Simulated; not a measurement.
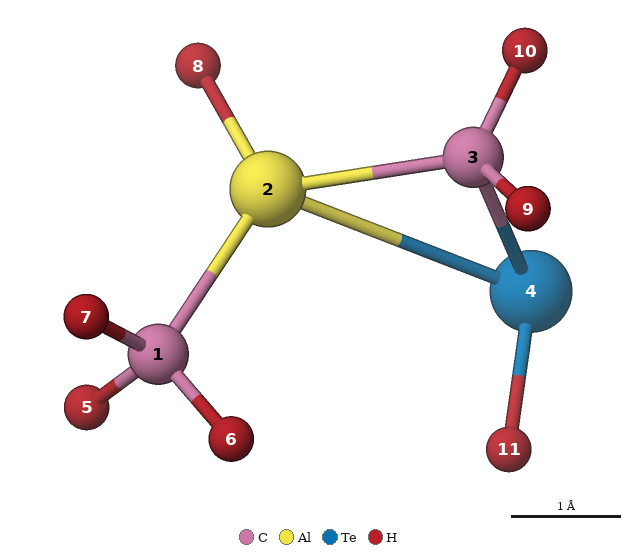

The view is orthographic, and the bar gives the scale. The computed structure is the end point of a PBE-D4/def2-SVP optimisation. No frequency run is at hand to confirm it as a minimum.

Write Cartesian coordinates in Å in the frame of the picture: x to the right, y up, z towards the viewer, origin at the mean of the atomic positions.

```xyz
11
C2H7AlTe
C   -1.55  -0.81   0.48
Al  -0.54   0.71  -0.28
C    1.34   1.00   0.24
Te   1.87  -0.23  -1.56
H   -2.20  -1.30  -0.27
H   -0.88  -1.58   0.90
H   -2.21  -0.46   1.30
H   -1.18   1.84  -1.22
H    1.85   0.53   1.11
H    1.82   1.98   0.03
H    1.67  -1.68  -0.73
```

Run time: the calculation behind this (11 atoms in its input) needed 17 s (wall time) on 4 threads of Arm Neoverse V1. The host was shared with other jobs. The program was a development build.
